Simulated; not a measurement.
Input file:

```
crystal:
  lattice:
    - [4.0640950235, 0.0, 0.0]
    - [0.0, 4.0640950235, 0.0]
    - [0.0, 0.0, 4.0640950235]
  atoms:
    - { symbol: Na, position: [0.5, 0.5, 0.5] }
    - { symbol: W, position: [0.0, 0.0, 0.0], spin: 3.36 }
    - { symbol: F, position: [0.0, 0.5, 0.5] }
    - { symbol: F, position: [0.5, 0.0, 0.5] }
    - { symbol: F, position: [0.5, 0.5, 0.0] }
basis:
  ecutwfc: 420
kpoints:
  mp_grid: { grid: [10, 10, 10] }
hamiltonian:
  xc: pbe
scf:
  occupations: { method: gaussian, width: 0.1 }
output:
  forces: true
  stress: true
  eigenvalues: true
  populations: true
  write_density: true
  write_potential: true
  elf: true
  volumetric_format: npy
magnetization:
  spin_polarized: true
relax:
  adjacent_minimum: "off"
  f_tol: 0.01
  max_steps: 80
  cell: { stress_tol: 0.05 }
```

Command:

```sh
dft run input.yaml --threads 1 --pin off --max-ram 2048MiB --backend cpu --events-out ev --progress --plain --runs-dir out
```

Below, planes, directions and counts refer to the conventional cell (a = 4.06 Å, b = 4.06 Å, c = 4.06 Å, α = 90.00°, β = 90.00°, γ = 90.00°).

The fields are those of the relaxed geometry.

Space group Pm-3m; a structure generated by program, which may or may not match a known phase; spin-polarised.

The calculation used DFT PBE, scalar-relativistic, plane waves, PAW.

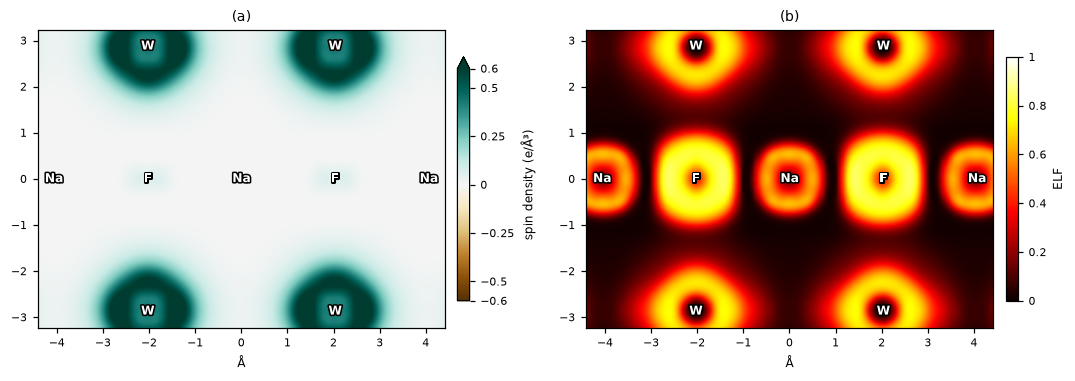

NaWF$_{3}$. (a) spin density; (b) electron localisation function on the (110) plane of the conventional cell.

### What do the fields say about this system?

Atoms in the plane: Na, W and F. Na–F (2.03 Å): the ELF peaks at about 0.85 in the valence shell of F, 0.6 Å from its nucleus, and is about 0.05 at the midpoint; no shared electron pair shows on this line. W–F (2.87 Å): the ELF is about 0.10 at the midpoint: no localised pair shows between them. The features right at Na and W lie inside the PAW spheres, where the map follows smoothed inner orbitals and isn't to be read closely. The largest spin moments sit on W: +3.1 μB in one cell of 5 atoms: parallel main moments, as they must be, since the calculation's own cell holds one magnetic site. The cell of the calculation (5 atoms) carries 4.0 μB of net spin moment.

Timing: the PBE cell relaxation behind this (5 atoms in its input) took 29 s of wall time on one thread of Arm Neoverse V2, with a peak memory of 0.46 GiB. The host was shared with other jobs. The program was a development build.
